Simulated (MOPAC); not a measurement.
# AM1 run of C6H12 (3,3-dimethyl-1-butene)

What is the vertical ionisation energy of C6H12 (3,3-dimethyl-1-butene) at AM1? 

The calculation is run with MOPAC 23.2.5.

4 further runs of the same task are left out: 1 that didn't finish, 3 set aside as unsound or not needed.

### 1 Starting point

C6H12: 18 atoms, total charge 0, spin state singlet. As SMILES, `C=CC(C)(C)C`. The shape was relaxed beforehand at AM1. This is one conformer, not always the lowest.

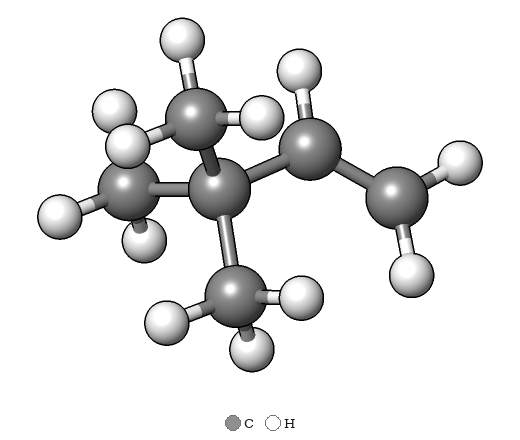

Viewed from a chosen angle; carbon grey, hydrogen white.

### 2 The harmonic vibrations at AM1

The input, c6h12.mop:

```
AM1 FORCE THERMO(200,600,200) THREADS=1 AUX(PRECISION=6)
C6H12

C 1.120131 1 -1.346469 1 1.455019 1
C 1.099078 1 -0.292815 1 0.644035 1
C -0.071468 1 0.180672 1 -0.161178 1
C 0.311727 1 0.156505 1 -1.637877 1
C -0.395483 1 1.614513 1 0.247726 1
C -1.305885 1 -0.684038 1 0.044801 1
H 2.023191 1 -1.628622 1 2.012859 1
H 0.254347 1 -1.999696 1 1.623908 1
H 2.001020 1 0.330534 1 0.511154 1
H 1.204978 1 0.800966 1 -1.818240 1
H -0.534559 1 0.536946 1 -2.258318 1
H 0.551060 1 -0.885240 1 -1.958287 1
H 0.489573 1 2.274667 1 0.084378 1
H -1.247444 1 2.001974 1 -0.360543 1
H -0.678009 1 1.654599 1 1.326496 1
H -2.151860 1 -0.293585 1 -0.570789 1
H -1.613897 1 -0.675212 1 1.117687 1
H -1.100417 1 -1.737417 1 -0.262146 1
```

Started as:

```
$ mopac c6h12.mop
```

c6h12.out, cut to the lines that bear on the results:

```text
MOPAC v23.2.5
AM1 CALCULATION RESULTS
[...]
           Empirical Formula: C6 H12  =    18 atoms
      MOLECULAR POINT GROUP   :   Cs
[...]
 DIPOLE           X         Y         Z       TOTAL
 POINT-CHG.     0.194     0.149    -0.000     0.245
 HYBRID        -0.010    -0.047    -0.000     0.048
 SUM            0.184     0.102    -0.000     0.210
          GRADIENT NORM =   0.16371
[...]
          ZERO POINT ENERGY     103.986 KCAL/MOL
[...]
 FREQUENCY            69.60         C  1 -- C  2         +15.0% (596.5%)      0.0%
[...]
 FREQUENCY           153.19         C  5 -- H 14         +15.3% (270.1%)      0.1%
[...]
 FREQUENCY          3157.23         C  5 -- H 15         +16.7% ( 39.4%)     97.1%
[...]
 FREQUENCY          3157.90         C  4 -- H 12         +17.3% ( 40.1%)     96.7%
[...]
 FREQUENCY          3175.60         C  1 -- H  7         +45.1% ( 68.6%)     98.3%
[...]
 FREQUENCY          3213.85         C  1 -- H  8         +52.5% ( 71.8%)     96.3%
[...]
   TEMP. (K)   PARTITION FUNCTION   H.O.F.    ENTHALPY  HEAT CAPACITY ENTROPY
                                   KCAL/MOL   CAL/MOLE    CAL/K/MOL  CAL/K/MOL
 298.00  VIB.     0.5331D+02                  3130.1095    22.2627    18.4052
         ROT.     0.1520D+06                   888.2803     2.9808    26.6915
         INT.     0.8104D+07                  4018.3898    25.2435    45.0967
         TRA.     0.7464D+27                  1480.4672     4.9680    39.2018
         TOT.                       -6.525    5498.8570    30.2115    84.2984
 200.00  VIB.     0.9747D+01                  1338.6211    14.4896    11.2179
         ROT.     0.8358D+05                   596.1613     2.9808    25.5028
[...]
           FORCE CONSTANT IN CARTESIAN COORDINATES (Millidynes/A)
    ATOM   CHEMICAL       X               Y               Z
   NUMBER   SYMBOL  FORCE CONSTANT  FORCE CONSTANT  FORCE CONSTANT
      1       C       15.264100        8.832060        2.028920
      2       C       16.022905        9.278713        2.733827
      3       C        9.319668        9.813151        8.812068
      4       C        8.380741        8.307526        8.436822
      5       C        8.381100        8.307505        8.436485
      6       C        8.448206        8.482935        8.310050
      7       H        2.195149        4.232911        0.356813
      8       H        2.360078        4.119012        0.361448
      9       H        2.102761        4.321137        0.375439
     10       H        2.086024        3.946651        0.750583
[...]
 * JOB ENDED NORMALLY *
[...]
```

Wall time 0.39 s (1 thread of Arm Neoverse N1, shared host).

### 3 The doublet cation: a single-point energy at AM1

The input, job.mop:

```
AM1 DISP UHF CHARGE=1 1SCF THREADS=1 AUX(PRECISION=6)
C6H12, AM1

C      1.120131 1    -1.346469 1     1.455019 1
C      1.099078 1    -0.292815 1     0.644035 1
C     -0.071468 1     0.180672 1    -0.161178 1
C      0.311727 1     0.156505 1    -1.637877 1
C     -0.395483 1     1.614513 1     0.247726 1
C     -1.305885 1    -0.684038 1     0.044801 1
H      2.023191 1    -1.628622 1     2.012859 1
H      0.254347 1    -1.999696 1     1.623908 1
H      2.001020 1     0.330534 1     0.511154 1
H      1.204978 1     0.800966 1    -1.818240 1
H     -0.534559 1     0.536946 1    -2.258318 1
H      0.551060 1    -0.885240 1    -1.958287 1
H      0.489573 1     2.274667 1     0.084378 1
H     -1.247444 1     2.001974 1    -0.360543 1
H     -0.678009 1     1.654599 1     1.326496 1
H     -2.151860 1    -0.293585 1    -0.570789 1
H     -1.613897 1    -0.675212 1     1.117687 1
H     -1.100417 1    -1.737417 1    -0.262146 1
```

Started as:

```
$ mopac job.mop
```

job.out, cut to the lines that bear on the results:

```text
MOPAC v23.2.5
AM1 CALCULATION RESULTS
[...]
           Empirical Formula: C6 H12  =    18 atoms
      MOLECULAR POINT GROUP   :   Cs
[...]
     SCF FIELD WAS ACHIEVED
[...]
                              SUM =        214.34587 KCAL/MOL = FINAL HEAT OF FORMATION
          TOTAL ENERGY            =       -923.93220 EV
          ELECTRONIC ENERGY       =      -4225.17769 EV
          CORE-CORE REPULSION     =       3301.24549 EV
          COSMO AREA              =        141.78 SQUARE ANGSTROMS
          COSMO VOLUME            =        139.79 CUBIC ANGSTROMS
          IONIZATION POTENTIAL    =         16.469323 EV
          ALPHA SOMO LUMO (EV)    =        -16.469 -6.394
          BETA  SOMO LUMO (EV)    =        -16.472 -9.082
          NO. OF ALPHA ELECTRONS  =         18
          NO. OF BETA  ELECTRONS  =         17
          MOLECULAR WEIGHT        =         84.1608         POINT GROUP:  Cs
[...]
              NET ATOMIC CHARGES AND DIPOLE CONTRIBUTIONS
  ATOM NO.   TYPE          CHARGE      No. of ELECS.   s-Pop       p-Pop
    1          C           0.044673        3.9553     1.28485     2.67048
    2          C           0.126253        3.8737     1.27891     2.59484
    3          C          -0.096867        4.0969     1.21073     2.88614
    4          C          -0.204887        4.2049     1.23349     2.97139
    5          C          -0.205351        4.2054     1.23349     2.97186
    6          C          -0.237274        4.2373     1.23230     3.00497
    7          H           0.186051        0.8139     0.81395
    8          H           0.188210        0.8118     0.81179
    9          H           0.185756        0.8142     0.81424
   10          H           0.104316        0.8957     0.89568
   11          H           0.139457        0.8605     0.86054
   12          H           0.101529        0.8985     0.89847
[...]
 DIPOLE           X         Y         Z       TOTAL
 POINT-CHG.     2.835    -1.919     2.529     4.256
 HYBRID         0.258    -0.170     0.229     0.384
 SUM            3.092    -2.089     2.757     4.640
[...]
                    (S**2)  =    0.754877
[...]
 * JOB ENDED NORMALLY *
[...]
```

It took 0.04 s on 1 thread of Arm Neoverse N1, shared host.

### 4 Outcome

Level: AM1.

| quantity | value |
| --- | --- |
| run 2, AM1: heat of formation | -6.5 kcal/mol |
| run 2, AM1: lowest harmonic wavenumber | 70 cm⁻¹ |
| run 2, AM1: highest harmonic wavenumber | 3214 cm⁻¹ |
| run 2, AM1: zero-point energy | 435.1 kJ/mol |
| doublet cation: total energy | -33.95388 Eh |
| doublet cation: HOMO energy (over α and β) | -16.47 eV |
| doublet cation: LUMO energy (over α and β) | -9.08 eV |
| doublet cation: heat of formation | 214.3 kcal/mol |
| doublet cation: ⟨S²⟩ | 0.755 |
| vertical ionisation energy (to the doublet cation) | 9.578 eV |

What this shows: Removing an electron at fixed nuclei costs 9.58 eV (924 kJ/mol). All 48 modes (run 2, AM1) are real, so the shape is a minimum at this level.
